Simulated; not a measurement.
# Infrared and Raman lines of InSe

A single layer of InSe with a hexagonal cell, 5.3 Å from its lowest to its highest nuclei, with a = 3.996 Å in the plane. The modes were computed with PBEsol by linear response (a plane-wave cutoff of 420 eV and 9 × 9 × 1 k-points). Each line is drawn with a width of 10 cm⁻¹, chosen for the plot; the lines are those of transverse modes.

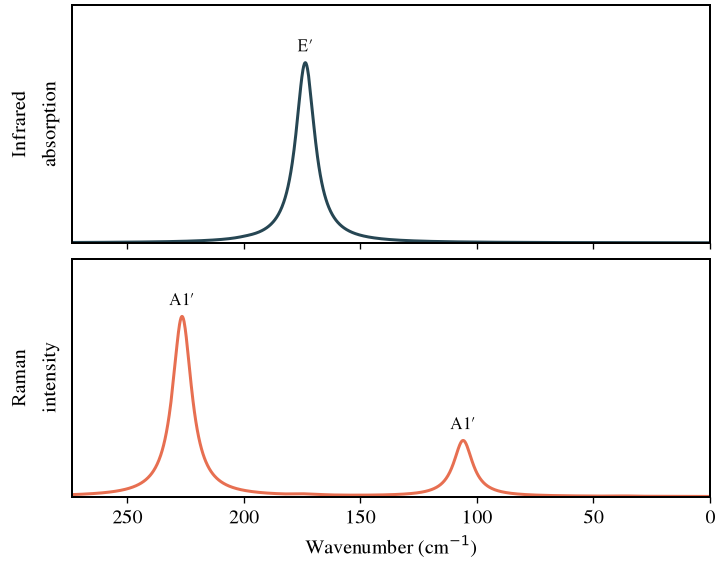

Of the 12 modes at the zone centre three are acoustic. The other 9 lie at six frequencies. Only the E′ mode at 173.6 cm⁻¹ shows in the infrared spectrum. The strongest Raman line is the A1′ one at 226.4 cm⁻¹.

| frequency (cm⁻¹) | modes | symmetry | infrared (strongest = 100) | Raman (strongest = 100) |
| --- | --- | --- | --- | --- |
| 36.3 | 2 | E″ | 0 | 0.2 |
| 105.9 | 1 | A1′ | 0 | 31 |
| 169.6 | 2 | E″ | 0 | 0.2 |
| 173.6 | 2 | E′ | 100 | 0.4 |
| 198.9 | 1 | A2″ | 0.2 | 0 |
| 226.4 | 1 | A1′ | 0 | 100 |

Cost of the run (DFPT phonons and Raman tensors, PBEsol, InSe, 4 atoms, k-mesh 9×9×1, cutoff 420 eV): 40 min of wall time on 4 threads of Arm Neoverse V1, shared host.
